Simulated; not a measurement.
# What a change does: single-point calculation on C2H5F

System: C2H5F.
Method of run A: RKS r2SCAN-D4/def2-TZVPP.

The geometry: displaced from a GFN2-xTB structure. Text and figures count atoms from 1; the logs count them from 0 in places.

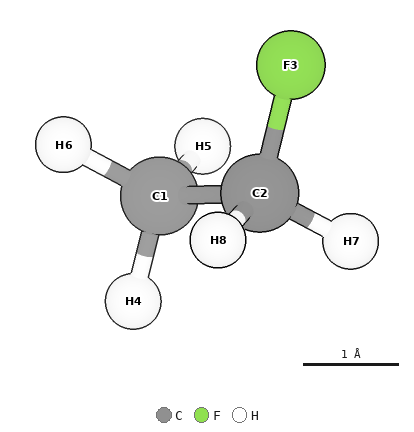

Figure 1. The input geometry (ball-and-stick view, seen at a tilt; atoms are numbered from 1 in the order of the input). Bond lengths as drawn: C–C 1.59 Å, C–F 1.43 Å and C–H 1.12 to 1.18 Å.

### Input, run A
```yaml
crystal:
  periodic: [false, false, false]
  atoms:
    - {symbol: C, position_ang: [-0.471700, 0.588800, -0.277700]}
    - {symbol: C, position_ang: [0.392900, -0.649700, 0.233400]}
    - {symbol: F, position_ang: [1.732800, -0.246300, 0.544500]}
    - {symbol: H, position_ang: [-1.579200, 0.265200, -0.535900]}
    - {symbol: H, position_ang: [0.019100, 1.001300, -1.197400]}
    - {symbol: H, position_ang: [-0.544700, 1.447000, 0.531800]}
    - {symbol: H, position_ang: [0.464900, -1.457900, -0.531700]}
    - {symbol: H, position_ang: [-0.054300, -1.079600, 1.196900]}
basis:
  gaussian: {orbitals: def2-TZVPP}
hamiltonian: {xc: r2scan, dispersion: d4}
output: {forces: true}
```

Hardware: 4 CPU threads, shared host.

### Output (run A)
```
Functional definition: r2SCAN
  parameter k0 = 0.174
  parameter k1 = 0.065
  parameter a1 = 4.9479
  exchange = r2scan_x(k0 = k0, k1 = k1, a1 = a1)
  correlation = r2scan_c
811 factors; their error is unknown
mean field evaluation 1: about -4865.9821 eV, gradient 4.9e1 eV
mean field evaluation 2: about -4862.0823 eV, gradient 6.1e1 eV
mean field evaluation 4: about -4871.5549 eV, gradient 2.3e0 eV
mean field evaluation 8: about -4871.5400 eV, gradient 7.1e-2 eV
mean field evaluation 16: about -4871.5400 eV, gradient 3.6e-5 eV
mean field -4871.53995185 eV, -179.0257911819 hartree, gradient 3.6e-5 eV, S^2 0.000000; 0 other end points of the search recorded, 0 dependent functions left out
the calculation of the forces begins
reference -4871.53996144 eV, -179.0257915345 hartree; 13, 13 occupied and 150, 150 virtual orbitals, 811 factors
Total energy: -4871.55939249 eV, -179.0265056123 hartree
Atom 0 at    -0.471700     0.588800    -0.277700 Å, force    -0.483246     0.051480     0.753017 eV/Å
Atom 1 at     0.392900    -0.649700     0.233400 Å, force    -0.780460     0.568946     0.740104 eV/Å
Atom 2 at     1.732800    -0.246300     0.544500 Å, force    -1.332607    -0.200703    -0.388505 eV/Å
Atom 3 at    -1.579200     0.265200    -0.535900 Å, force     2.283606     0.468497     0.500424 eV/Å
Atom 4 at     0.019100     1.001300    -1.197400 Å, force    -0.554015    -0.263354     0.764935 eV/Å
Atom 5 at    -0.544700     1.447000     0.531800 Å, force     0.271041    -1.825159    -1.550663 eV/Å
Atom 6 at     0.464900    -1.457900    -0.531700 Å, force    -0.050020     0.643424     0.450188 eV/Å
Atom 7 at    -0.054300    -1.079600     1.196900 Å, force     0.645700     0.556870    -1.269500 eV/Å
Dipole moment:    -0.383526    -0.073255    -0.107250 e Å
```

The input of run B differs as follows (lines with − go, lines with + come):
```diff
-hamiltonian: {xc: r2scan, dispersion: d4}
+correlation: {method: ccsd_t}
```

Predict how the results change.

The total energies belong to different models, so their difference says nothing on which is more stable or more accurate. The dipole moment goes from 1.94 to 1.98 D.

### Output (run B)
```
Functional definition: HF
  exchange = exact_x
  correlation = 0
978 factors; integrals over basis functions are off by at most 7.9e-4 eV
mean field evaluation 1: about -4845.4696 eV, gradient 2.7e1 eV
mean field evaluation 2: about -4845.4716 eV, gradient 2.7e1 eV
mean field evaluation 4: about -4847.2800 eV, gradient 3.3e0 eV
mean field evaluation 8: about -4847.3107 eV, gradient 1.3e-4 eV
mean field evaluation 16: about -4847.3096 eV, gradient 1.9e-1 eV
mean field -4847.31070398 eV, -178.1353827459 hartree, gradient 1.8e-6 eV, S^2 0.000000; 0 other end points of the search recorded, 0 dependent functions left out
3 core orbitals not correlated: weight in the atoms' cores, before any rotation towards them, 1.000 or more for the frozen orbitals, at most 0.000 for the correlated occupied ones
reference -4847.31070398 eV, -178.1353827459 hartree; 10, 10 occupied and 150, 150 virtual orbitals, 978 factors
second order -16.55840939 eV of doubles, -0.00000000 eV of singles
cycle   1  -16.85304512 eV  change   -2.9e-1 eV  update   8.2e-2
cycle   2  -17.23414199 eV  change   -3.8e-1 eV  update   2.4e-2
cycle   3  -17.32772889 eV  change   -9.4e-2 eV  update   1.2e-2
cycle   4  -17.32323031 eV  change    4.5e-3 eV  update   2.3e-3
cycle   5  -17.32326920 eV  change   -3.9e-5 eV  update   8.7e-4
cycle   6  -17.32385414 eV  change   -5.8e-4 eV  update   2.4e-4
cycle   7  -17.32383828 eV  change    1.6e-5 eV  update   8.0e-5
cycle   8  -17.32380755 eV  change    3.1e-5 eV  update   2.4e-5
cycle   9  -17.32380954 eV  change   -2.0e-6 eV  update   8.4e-6
perturbative correction -0.58857165 eV, -0.0216296092 hartree
the calculation of the forces begins
Total energy: -4865.22308516 eV, -178.7936506131 hartree
Atom 0 at    -0.471700     0.588800    -0.277700 Å, force    -0.554366     0.131282     0.713520 eV/Å
Atom 1 at     0.392900    -0.649700     0.233400 Å, force    -0.589164     0.467787     0.821383 eV/Å
Atom 2 at     1.732800    -0.246300     0.544500 Å, force    -1.467105    -0.236390    -0.418721 eV/Å
Atom 3 at    -1.579200     0.265200    -0.535900 Å, force     2.290150     0.460156     0.505415 eV/Å
Atom 4 at     0.019100     1.001300    -1.197400 Å, force    -0.548954    -0.268273     0.774354 eV/Å
Atom 5 at    -0.544700     1.447000     0.531800 Å, force     0.280692    -1.837397    -1.553608 eV/Å
Atom 6 at     0.464900    -1.457900    -0.531700 Å, force    -0.072934     0.697047     0.497728 eV/Å
Atom 7 at    -0.054300    -1.079600     1.196900 Å, force     0.661682     0.585789    -1.340071 eV/Å
Dipole moment:    -0.390500    -0.079963    -0.107098 e Å
```

### The two runs side by side

| quantity | run A | run B |
| --- | --- | --- |
| outcome | converged | converged |
| total energy (hartree) | −179.026506 | −178.793651 |
| dipole moment (D) | 1.94 | 1.98 |
| largest force (eV/Å) | 2.410 | 2.423 |
| basis functions | 163 | 163 |
| wall time (shared host) | 1 s | 49 s |
